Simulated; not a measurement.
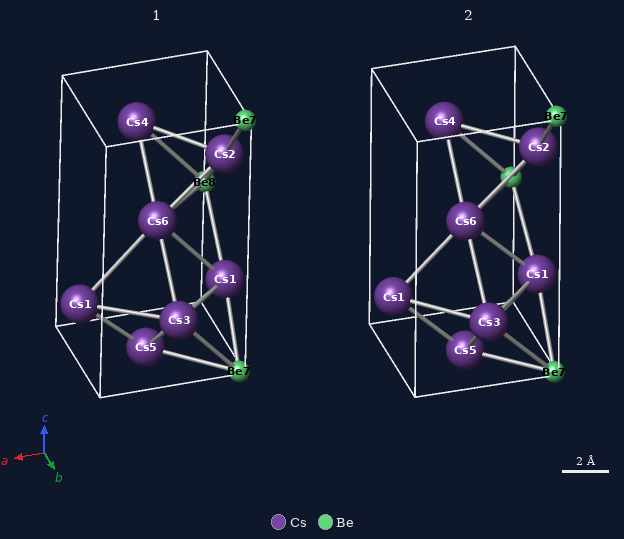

Two geometries of a crystal of Cs$_{3}$Be (built on the Cu3Au (L1_2)_221 type) (coarse preliminary run), drawn at one scale. One is the start of a relaxation, the other its converged end. Style: ball-and-stick. Shown: the cell of the calculation, from a free direction.

Level of theory: DFT PBE, scalar-relativistic, plane waves, PAW. Set-up: plane-wave cutoff 420 eV; k-point mesh 4 × 4 × 2; occupations gaussian; smearing width 0.1 eV; no spin polarisation; cell and atoms relaxed; force threshold 0.015 eV/Å; at most 120 steps.

**Which geometry has the lower energy?**

Structure 2 is the relaxed one. The largest move relative to the cell is that of Cs5, 0.32 Å roughly along [−3 0 −1]. Largest moves by element: Cs 0.32 Å, Be 0.22 Å. Cell: a 6.653 → 6.570 Å (−1.2 %), b 6.457 → 6.543 Å (+1.3 %), c 12.727 → 12.927 Å (+1.6 %), α 89.1° → 90.0°, β 91.3° → 89.9°, γ 89.2° → 89.9°. Volume +1.7 %. Among the contacts that change: Cs1–Cs5 4.123 → 4.621 Å, Cs2–Cs6 4.165 → 4.603 Å, Cs1–Cs6 5.039 → 4.605 Å, Cs2–Cs5 4.903 → 4.605 Å. The space group, which depends on the tolerance, stays P1 (No. 1). Over 5 accepted moves (6 points after the start) the energy falls by 15.1 meV per atom. The largest force component goes from 0.23 to 0.0056 eV/Å. The pressure goes from 0.07 to 0.00 GPa. At 1 point the geometry stayed and the basis and grid were re-selected for the new cell (energy shift of less than 0.05 meV per atom at most each time). Cost: 3.6 min on 1 thread of Intel(R) Xeon(R) 6975P-C (Granite Rapids), on a shared host, peak memory 0.74 GiB.
